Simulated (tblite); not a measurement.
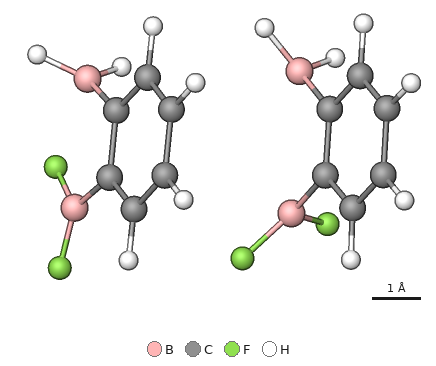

Two geometries of C$_{6}$H$_{6}$B$_{2}$F$_{2}$, drawn at one scale. One is the start of a relaxation, the other its converged end. The picture is a ball-and-stick view, seen from a free direction.

The calculation used GFN2-xTB geometry optimisation, gas phase in tblite. 

Which geometry has the lower energy?

The left one is the relaxed one. After 137 geometry steps the energy has fallen by 28.7 kcal/mol. The largest move after the best rigid fit is that of an F atom, 1.67 Å. Largest moves by element: F 1.67 Å, H 0.69 Å, B 0.24 Å, C 0.17 Å. Among the contacts that change: B–F 3.452 → 2.092 Å, B–F 1.439 → 1.316 Å, B–F 1.439 → 1.343 Å, B–C 1.567 → 1.533 Å. Among the angles between lasting bonds that change: C–B–F 117.6° → 130.1°, C–C–B 122.9° → 112.8°, C–C–B 119.8° → 127.0°. Groups turn about B–C by about 65°.

The GFN2-xTB geometry optimisation behind this (16 atoms in its input) needed 0.8 s on one thread of Arm Neoverse V2, with a peak memory of 0.18 GiB. The host was shared with other jobs, which can slow a run.
